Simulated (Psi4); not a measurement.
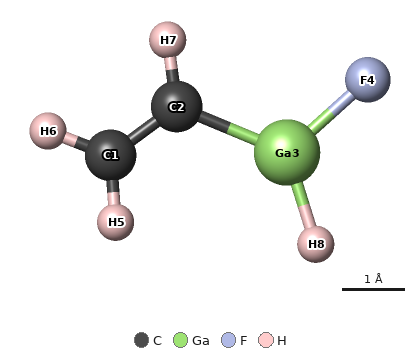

Figure 1. The input geometry (ball-and-stick view, seen on its broad side; atoms are numbered from 1 in the order of the input). Sticks mark near contacts.

**Run report: C2H4FGa, molecular dynamics (part 1 of 2)**

The run: molecular dynamics of C2H4FGa. Method and program: PBE0/def2-SVP, RKS (Psi4 1.11).

The geometry comes from this level: PBE0-D4/def2-TZVP.

## The input (c2h4fga_ase.py)
```python
import numpy as np
from ase.calculators.psi4 import Psi4
from ase import Atoms
from ase import units
from ase.md.velocitydistribution import MaxwellBoltzmannDistribution, Stationary
from ase.md.verlet import VelocityVerlet

mol = Atoms(['C', 'C', 'Ga', 'F', 'H', 'H', 'H', 'H'], positions=[
    [-0.837100, 1.175400, 0.060900],
    [0.342600, 0.569500, -0.065000],
    [0.481700, -1.360200, -0.007600],
    [2.110500, -2.006100, -0.199600],
    [-1.762100, 0.620500, 0.200100],
    [-0.941100, 2.257800, 0.031600],
    [1.232300, 1.179600, -0.202300],
    [-0.626900, -2.436700, 0.182000],
])
calc = Psi4(atoms=mol, method='pbe0', basis='def2-SVP', memory='1600MB', num_threads=1, charge=0, multiplicity=1, label='calc')
mol.calc = calc

MaxwellBoltzmannDistribution(mol, temperature_K=1000.0, rng=np.random.default_rng(747))
Stationary(mol)
dyn = VelocityVerlet(mol, 1.0 * units.fs)
def show():
    ep, ek = mol.get_potential_energy(), mol.get_kinetic_energy()
    print(f'step {dyn.nsteps:3d}  Epot {ep:14.6f}  Ekin {ek:9.6f}  Etot {ep + ek:14.6f} eV  T {mol.get_temperature():7.1f} K')
dyn.attach(show)
dyn.run(40)
```

Hardware: 1 thread of Intel Xeon (Granite Rapids), 64 GiB of memory available, shared host.

Launch command:
```bash
python c2h4fga_ase.py
```

## Output
```
gradient() will perform analytic gradient computation.

   => Loading Basis Set <=

    Name: DEF2-SVP
    Role: ORBITAL
    Keyword: BASIS

         ---------------------------------------------------------
                                   SCF
                              RKS Reference
                        1 Threads,   1525 MiB Core
         ---------------------------------------------------------

  ==> Geometry <==

    Molecular point group: c1
    Full point group: C1

    Geometry (in Angstrom), charge = 0, multiplicity = 1:

       Center              X                  Y                   Z               Mass
    ------------   -----------------  -----------------  -----------------  -----------------
         C           -1.322526483728     2.232558150245     0.088561030357    12.000000000000
         C           -0.205830859679     1.519995453224    -0.142264361017    12.000000000000
         GA          -0.082770855697    -0.417806628032     0.020834287840    68.925573500000
         F            1.465797205270    -1.152966613582    -0.069203954880    18.998403162730
         H           -2.134203191907     1.827061036961     0.517841865344     1.007825032230
         H           -1.285072354522     3.454090430786     0.059290203519     1.007825032230
         H            0.698426263813     1.980829312616    -0.256236253393     1.007825032230
         H           -1.052116579565    -1.634572664707     0.198231362975     1.007825032230

  Running in c1 symmetry.

  Rotational constants: A =      0.64500  B =      0.08757  C =      0.07731 [cm^-1]
  Rotational constants: A =  19336.48157  B =   2625.18092  C =   2317.76081 [MHz]
  Nuclear repulsion =  247.635103247874667

  Charge       = 0
  Multiplicity = 1
  Electrons    = 56
  Nalpha       = 28
  Nbeta        = 28

  ==> Algorithm <==

  SCF Algorithm Type is DF.
  DIIS enabled.
  MOM disabled.
  Fractional occupation disabled.
  Guess Type is SAD.
  Energy threshold   = 1.00e-08
  Density threshold  = 1.00e-08
  Integral threshold = 1.00e-12

  ==> Primary Basis <==

  Basis Set: DEF2-SVP
    Blend: DEF2-SVP
    Number of shells: 42
    Number of basis functions: 94
    Number of Cartesian functions: 100
    Spherical Harmonics?: true
    Max angular momentum: 2

  ==> DFT Potential <==

   => LibXC <=

    Version 7.1.2

   => Composite Functional: PBE0 <=

    PBE0 Hyb-GGA Exchange-Correlation Functional

    Deriv               =              1
    GGA                 =           TRUE
    Meta                =          FALSE

    Exchange Hybrid     =           TRUE
    MP2 Hybrid          =          FALSE

   => Exchange Functionals <=

    0.7500   Perdew, Burke & Ernzerhof

   => Exact (HF) Exchange <=

    0.2500               HF

   => Correlation Functionals <=

    1.0000   Perdew, Burke & Ernzerhof

   => LibXC Density Thresholds  <==

    XC_HYB_GGA_XC_PBEH:  1.00E-15

   => Molecular Quadrature <=

    Radial Scheme          =       TREUTLER
    Pruning Scheme         =           NONE
    Nuclear Scheme         =       TREUTLER

    Blocking Scheme        =         OCTREE
    BS radius alpha        =              1
    Pruning alpha          =              1
    Radial Points          =             75
    Spherical Points       =            302
    Total Points           =         173644
    Total Blocks           =           1344
    Max Points             =            256
    Max Functions          =             92
    Weights Tolerance      =       1.00E-15

   => Loading Basis Set <=

    Name: (DEF2-SVP AUX)
    Role: JKFIT
    Keyword: DF_BASIS_SCF

  ==> Integral Setup <==

  DFHelper Memory: AOs need 0.040 GiB; user supplied 0.778 GiB.
  SCF_SUBTYPE=INCORE selected. In-core MEM_DF algorithm will be used.
  Using in-core AOs.

  ==> MemDFJK: Density-Fitted J/K Matrices <==

    J tasked:                   Yes
    K tasked:                   Yes
    wK tasked:                   No
    Memory [MiB]:               796
    Algorithm:                 Core
    Schwarz Cutoff:           1E-12
    Mask sparsity (%):       4.5722
    Fitting Condition:        1E-10

   => Auxiliary Basis Set <=

  Basis Set: (DEF2-SVP AUX)
    Blend: DEF2-UNIVERSAL-JKFIT
    Number of shells: 159
    Number of basis functions: 565
    Number of Cartesian functions: 722
    Spherical Harmonics?: true
    Max angular momentum: 5

  Cached 100.0% of DFT collocation blocks in 0.340 [GiB].

  Minimum eigenvalue in the overlap matrix is 3.0888146749E-03.
  Reciprocal condition number of the overlap matrix is 5.8494391545E-04.
    Using symmetric orthogonalization.

  ==> Pre-Iterations <==

  SCF Guess: Superposition of Atomic Densities via on-the-fly atomic UHF (no occupation information).

   -------------------------
    Irrep   Nso     Nmo
   -------------------------
     A         94      94
   -------------------------
    Total      94      94
   -------------------------

  ==> Iterations <==

                           Total Energy        Delta E     RMS |[F,P]|

   @DF-RKS iter SAD: -2098.68005656172227   -2.09868e+03   0.00000e+00
   @DF-RKS iter   1: -2100.74586875643308   -2.06581e+00   2.66553e-02 ADIIS/DIIS
   @DF-RKS iter   2: -2059.97675088351798    4.07691e+01   1.05981e-01 ADIIS
   @DF-RKS iter   3: -2100.70116750034140   -4.07244e+01   3.30283e-02 ADIIS/DIIS
   @DF-RKS iter   4: -2102.44285577999290   -1.74169e+00   2.90836e-03 ADIIS/DIIS
   @DF-RKS iter   5: -2102.45357009367945   -1.07143e-02   1.66005e-03 ADIIS/DIIS
   @DF-RKS iter   6: -2102.46506868744837   -1.14986e-02   2.67957e-04 ADIIS/DIIS
   @DF-RKS iter   7: -2102.46537838988479   -3.09702e-04   8.27488e-05 DIIS
   @DF-RKS iter   8: -2102.46541005216613   -3.16623e-05   2.66842e-05 DIIS
   @DF-RKS iter   9: -2102.46541217887898   -2.12671e-06   1.01427e-05 DIIS
   @DF-RKS iter  10: -2102.46541252827001   -3.49391e-07   1.39981e-06 DIIS
   @DF-RKS iter  11: -2102.46541253523674   -6.96673e-09   2.77184e-07 DIIS
   @DF-RKS iter  12: -2102.46541253544501   -2.08274e-10   2.47576e-08 DIIS
   @DF-RKS iter  13: -2102.46541253544956   -4.54747e-12   4.02731e-09 DIIS
  Energy and wave function converged.

  ==> Post-Iterations <==

   Electrons on quadrature grid:
      Ntotal   =   56.0000183066 ; deviation = 1.831e-05

    Orbital Energies [Eh]
    ---------------------

    Doubly Occupied:

       1A   -372.873932     2A    -46.041010     3A    -40.769077
       4A    -40.764757     5A    -40.764045     6A    -24.707350
       7A    -10.268982     8A    -10.246783     9A     -5.569330
      10A     -3.845076    11A     -3.835674    12A     -3.832363
      13A     -1.127442    14A     -0.870412    15A     -0.868047
      16A     -0.864471    17A     -0.862893    18A     -0.856998
      19A     -0.788473    20A     -0.608097    21A     -0.491889
      22A     -0.462598    23A     -0.441057    24A     -0.390694
      25A     -0.386818    26A     -0.360777    27A     -0.313795
      28A     -0.300028

    Virtual:

      29A     -0.061002    30A      0.017164    31A      0.025822
      32A      0.043766    33A      0.084369    34A      0.128053
      35A      0.142629    36A      0.165037    37A      0.198577
      38A      0.274527    39A      0.282820    40A      0.333787
      41A      0.351178    42A      0.383987    43A      0.406835
      44A      0.428855    45A      0.472409    46A      0.494069
      47A      0.529306    48A      0.561545    49A      0.572516
      50A      0.618261    51A      0.658368    52A      0.670380
      53A      0.707928    54A      0.731014    55A      0.754489
      56A      0.842384    57A      0.977453    58A      1.065668
      59A      1.210472    60A      1.304338    61A      1.325769
      62A      1.328842    63A      1.377706    64A      1.482067
      65A      1.541846    66A      1.605976    67A      1.615278
      68A      1.668995    69A      1.708934    70A      1.762424
      71A      1.804168    72A      1.856285    73A      1.869453
      74A      1.929713    75A      2.020641    76A      2.043205
      77A      2.062073    78A      2.086818    79A      2.101351
      80A      2.168081    81A      2.266746    82A      2.321930
      83A      2.441290    84A      2.458992    85A      2.500483
      86A      2.697403    87A      2.819869    88A      3.089498
      89A      3.143425    90A      3.155004    91A      3.174516
      92A      3.231515    93A      3.259457    94A      3.592118

    Final Occupation by Irrep:
              A
    DOCC [    28 ]
    NA   [    28 ]
    NB   [    28 ]

  @DF-RKS Final Energy: -2102.46541253544956

   => Energetics <=

    Nuclear Repulsion Energy =            247.6351032478746674
    One-Electron Energy =               -3421.4484615202500208
    Two-Electron Energy =                1144.9608466777578997
    DFT Exchange-Correlation Energy =     -73.6129009408321195
    Empirical Dispersion Energy =           0.0000000000000000
    VV10 Nonlocal Energy =                  0.0000000000000000
    Total Energy =                      -2102.4654125354495591

Computation Completed

Properties will be evaluated at   0.000000,   0.000000,   0.000000 [a0]

Properties computed using the SCF density matrix

 Multipole Moments:

 ------------------------------------------------------------------------------------
     Multipole            Electronic (a.u.)      Nuclear  (a.u.)        Total (a.u.)
 ------------------------------------------------------------------------------------

 L = 1.  Multiply by 2.5417464519 to convert [e a0] to [Debye]
 Dipole X            :          3.6352298           -4.3781772           -0.7429474
 Dipole Y            :         -8.2664978            9.0971883            0.8306906
 Dipole Z            :         -0.2904570            0.4156160            0.1251590
 Magnitude           :                                                    1.1214644

 ------------------------------------------------------------------------------------

	total time  =          5 seconds =       0.08 minutes

         ------------------------------------------------------------
                                   SCF GRAD
         ------------------------------------------------------------

  ==> Geometry <==

    Molecular point group: c1
    Full point group: C1

    Geometry (in Angstrom), charge = 0, multiplicity = 1:

       Center              X                  Y                   Z               Mass
    ------------   -----------------  -----------------  -----------------  -----------------
         C           -1.322526483728     2.232558150245     0.088561030357    12.000000000000
         C           -0.205830859679     1.519995453224    -0.142264361017    12.000000000000
         GA          -0.082770855697    -0.417806628032     0.020834287840    68.925573500000
         F            1.465797205270    -1.152966613582    -0.069203954880    18.998403162730
         H           -2.134203191907     1.827061036961     0.517841865344     1.007825032230
         H           -1.285072354522     3.454090430786     0.059290203519     1.007825032230
         H            0.698426263813     1.980829312616    -0.256236253393     1.007825032230
         H           -1.052116579565    -1.634572664707     0.198231362975     1.007825032230

  Nuclear repulsion =  247.635103247874667

  ==> Basis Set <==

  Basis Set: DEF2-SVP
    Blend: DEF2-SVP
    Number of shells: 42
    Number of basis functions: 94
    Number of Cartesian functions: 100
    Spherical Harmonics?: true
    Max angular momentum: 2

  ==> DFJKGrad: Density-Fitted SCF Gradients <==

    Gradient:                    1
    J tasked:                  Yes
    K tasked:                  Yes
    wK tasked:                  No
    Integrals threads:           1
    Memory [MiB]:             1144
    Schwarz Cutoff:          1E-12
    Fitting Condition:       1E-10

   => Auxiliary Basis Set <=

  Basis Set: (DEF2-SVP AUX)
    Blend: DEF2-UNIVERSAL-JKFIT
    Number of shells: 159
    Number of basis functions: 565
    Number of Cartesian functions: 722
    Spherical Harmonics?: true
    Max angular momentum: 5

  ==> DFT Potential <==

   => LibXC <=

    Version 7.1.2

   => Composite Functional: PBE0 <=

    PBE0 Hyb-GGA Exchange-Correlation Functional

    Deriv               =              1
    GGA                 =           TRUE
    Meta                =          FALSE

    Exchange Hybrid     =           TRUE
    MP2 Hybrid          =          FALSE

   => Exchange Functionals <=

    0.7500   Perdew, Burke & Ernzerhof

   => Exact (HF) Exchange <=

    0.2500               HF

   => Correlation Functionals <=

    1.0000   Perdew, Burke & Ernzerhof

   => LibXC Density Thresholds  <==

    XC_HYB_GGA_XC_PBEH:  1.00E-15

   => Molecular Quadrature <=

    Radial Scheme          =       TREUTLER
    Pruning Scheme         =           NONE
    Nuclear Scheme         =       TREUTLER

    Blocking Scheme        =         OCTREE
    BS radius alpha        =              1
    Pruning alpha          =              1
    Radial Points          =             75
    Spherical Points       =            302
    Total Points           =         173644
    Total Blocks           =           1344
    Max Points             =            256
    Max Functions          =             92
    Weights Tolerance      =       1.00E-15

  -Total Gradient:
     Atom            X                  Y                   Z
    ------   -----------------  -----------------  -----------------
       1       -0.082682345767    -0.087278923733     0.020836364555
       2        0.054404277130     0.031584152052    -0.017604025156
       3        0.027059777689    -0.002588291671    -0.001741938033
       4       -0.029330672945     0.005126692397     0.002255038258
       5        0.073369275519     0.032646196886    -0.021779847792
       6        0.003717620557     0.058771515122    -0.000356782805
       7       -0.052497043973    -0.033396971341     0.018966207907
       8        0.006196627496    -0.005040038222    -0.000603006486

	total time  =          1 seconds =       0.02 minutes
```

## Standard output
```
step   0  Epot  -57211.732594  Ekin  0.951570  Etot  -57210.781024 eV  T   920.2 K
step   1  Epot  -57211.544767  Ekin  0.783496  Etot  -57210.761272 eV  T   757.7 K
step   2  Epot  -57211.207647  Ekin  0.474024  Etot  -57210.733624 eV  T   458.4 K
step   3  Epot  -57211.108844  Ekin  0.370607  Etot  -57210.738236 eV  T   358.4 K
step   4  Epot  -57211.211197  Ekin  0.460714  Etot  -57210.750484 eV  T   445.5 K
step   5  Epot  -57211.323274  Ekin  0.568758  Etot  -57210.754515 eV  T   550.0 K
step   6  Epot  -57211.351391  Ekin  0.589377  Etot  -57210.762014 eV  T   570.0 K
step   7  Epot  -57211.197627  Ekin  0.435059  Etot  -57210.762568 eV  T   420.7 K
step   8  Epot  -57210.920937  Ekin  0.187293  Etot  -57210.733644 eV  T   181.1 K
step   9  Epot  -57210.942220  Ekin  0.213420  Etot  -57210.728800 eV  T   206.4 K
step  10  Epot  -57211.305656  Ekin  0.535143  Etot  -57210.770514 eV  T   517.5 K
step  11  Epot  -57211.445711  Ekin  0.667302  Etot  -57210.778410 eV  T   645.3 K
step  12  Epot  -57211.216001  Ekin  0.466423  Etot  -57210.749578 eV  T   451.1 K
step  13  Epot  -57211.015230  Ekin  0.283322  Etot  -57210.731908 eV  T   274.0 K
step  14  Epot  -57211.095761  Ekin  0.349602  Etot  -57210.746159 eV  T   338.1 K
step  15  Epot  -57211.278020  Ekin  0.523932  Etot  -57210.754088 eV  T   506.7 K
step  16  Epot  -57211.409695  Ekin  0.652193  Etot  -57210.757502 eV  T   630.7 K
step  17  Epot  -57211.417219  Ekin  0.652835  Etot  -57210.764384 eV  T   631.3 K
step  18  Epot  -57211.230905  Ekin  0.476090  Etot  -57210.754815 eV  T   460.4 K
step  19  Epot  -57211.039540  Ekin  0.312446  Etot  -57210.727094 eV  T   302.1 K
step  20  Epot  -57211.200524  Ekin  0.454257  Etot  -57210.746267 eV  T   439.3 K
step  21  Epot  -57211.457010  Ekin  0.678244  Etot  -57210.778766 eV  T   655.9 K
step  22  Epot  -57211.355029  Ekin  0.589295  Etot  -57210.765734 eV  T   569.9 K
step  23  Epot  -57211.066533  Ekin  0.333325  Etot  -57210.733208 eV  T   322.3 K
step  24  Epot  -57211.027161  Ekin  0.287711  Etot  -57210.739450 eV  T   278.2 K
step  25  Epot  -57211.182177  Ekin  0.429246  Etot  -57210.752931 eV  T   415.1 K
step  26  Epot  -57211.317411  Ekin  0.564210  Etot  -57210.753201 eV  T   545.6 K
step  27  Epot  -57211.384308  Ekin  0.627086  Etot  -57210.757221 eV  T   606.4 K
step  28  Epot  -57211.325647  Ekin  0.566220  Etot  -57210.759427 eV  T   547.6 K
step  29  Epot  -57211.154148  Ekin  0.414483  Etot  -57210.739665 eV  T   400.8 K
step  30  Epot  -57211.160107  Ekin  0.429088  Etot  -57210.731019 eV  T   414.9 K
step  31  Epot  -57211.435052  Ekin  0.670718  Etot  -57210.764334 eV  T   648.6 K
step  32  Epot  -57211.533754  Ekin  0.755828  Etot  -57210.777926 eV  T   730.9 K
step  33  Epot  -57211.263417  Ekin  0.513500  Etot  -57210.749917 eV  T   496.6 K
step  34  Epot  -57211.014946  Ekin  0.285433  Etot  -57210.729513 eV  T   276.0 K
step  35  Epot  -57211.070281  Ekin  0.323657  Etot  -57210.746625 eV  T   313.0 K
step  36  Epot  -57211.216489  Ekin  0.462860  Etot  -57210.753630 eV  T   447.6 K
step  37  Epot  -57211.306473  Ekin  0.552186  Etot  -57210.754287 eV  T   534.0 K
step  38  Epot  -57211.302957  Ekin  0.543176  Etot  -57210.759781 eV  T   525.3 K
step  39  Epot  -57211.151372  Ekin  0.398506  Etot  -57210.752866 eV  T   385.4 K
step  40  Epot  -57210.997943  Ekin  0.269118  Etot  -57210.728825 eV  T   260.2 K
```

Time and hardware: the Psi4 run behind this (8 atoms in its input) took 3.7 min of wall time on one thread of Intel Xeon 6975P-C (Granite Rapids). The machine was shared with other jobs, which can slow a run.
